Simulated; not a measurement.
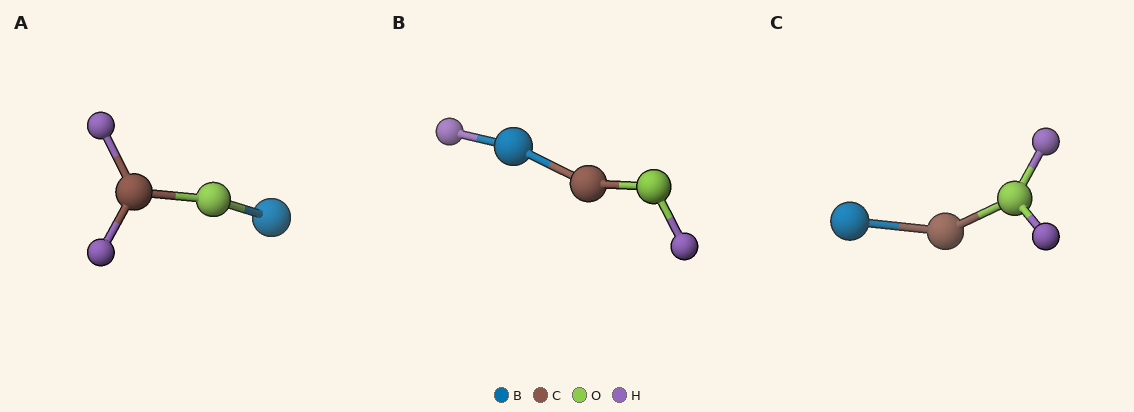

3 stationary structures of one formula. Charge +1, singlet. Geometries: PBE-D4/def2-SVP. Electronic energies: PBE-D4/def2-SVP, without zero-point energy. No frequency run is at hand to confirm each as a minimum.

Which is lowest in energy, and by how much?

Answer. A is lowest (Cs); B lies 0.295 eV above it, C lies 3.880 eV above it (Cs).

Cost: 3 timed runs behind this (inputs of 5 atoms) took 4.8 to 8 s of wall time each, on 2 threads of Arm Neoverse V1. The hosts were shared, so the times are rough. The program was a development build.
